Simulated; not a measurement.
# C4H3O2: the cost of one run

Method: the levels named in each step.

## (1) The structure to begin with

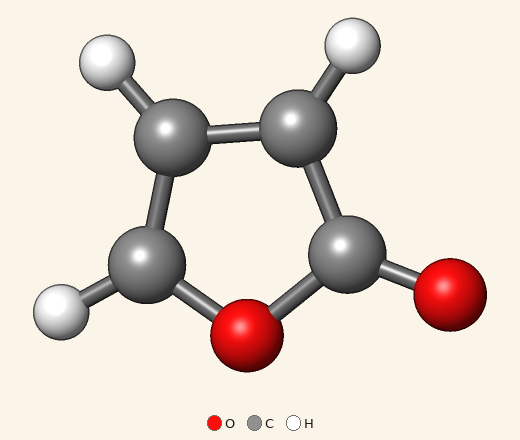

Start, viewed from a chosen angle; oxygen red, carbon grey, hydrogen white.

As a file:

```xyz
9

O     1.9234   -0.3393    0.0344
C     0.7507   -0.0573    0.0104
C     0.0552    1.2049   -0.0464
C    -1.2984    0.9307   -0.0502
C    -1.4222   -0.4493    0.0020
O    -0.2428   -1.0548    0.0381
H     0.5473    2.1550   -0.0785
H    -2.1086    1.6313   -0.0860
H    -2.2992   -1.0695    0.0161
```

## (2) A rough first relaxation, PBE-D4/def2-SVP

Contents of input.yaml:

```yaml
crystal:
  periodic: [false, false, false]
  atoms:
    - { symbol: O, position_ang: [1.92337, -0.33931, 0.03441] }
    - { symbol: C, position_ang: [0.7507, -0.05728, 0.01037] }
    - { symbol: C, position_ang: [0.05523, 1.20492, -0.0464] }
    - { symbol: C, position_ang: [-1.29841, 0.93075, -0.05016] }
    - { symbol: C, position_ang: [-1.42217, -0.4493, 0.00201] }
    - { symbol: O, position_ang: [-0.24284, -1.0548, 0.03814] }
    - { symbol: H, position_ang: [0.54732, 2.15504, -0.07848] }
    - { symbol: H, position_ang: [-2.10865, 1.63134, -0.08601] }
    - { symbol: H, position_ang: [-2.2992, -1.06953, 0.01608] }
total_charge: 1
basis:
  gaussian: { orbitals: def2-SVP }
hamiltonian:
  xc: pbe
  dispersion: d4
relax:
  f_tol: 0.03
  max_steps: 200
```

Launch:

```sh
$ dft run input.yaml --threads 4 --pin off --max-ram 10240MiB --backend cpu --events-out ev --progress --plain --runs-dir out
```

**Question.** How long does this run take on 4 threads of Intel Xeon Platinum 8259CL at 2.50GHz (Skylake/Cascade Lake), shared host, and how much memory does it need?

About 11 s, with a peak of 0.16 GiB.
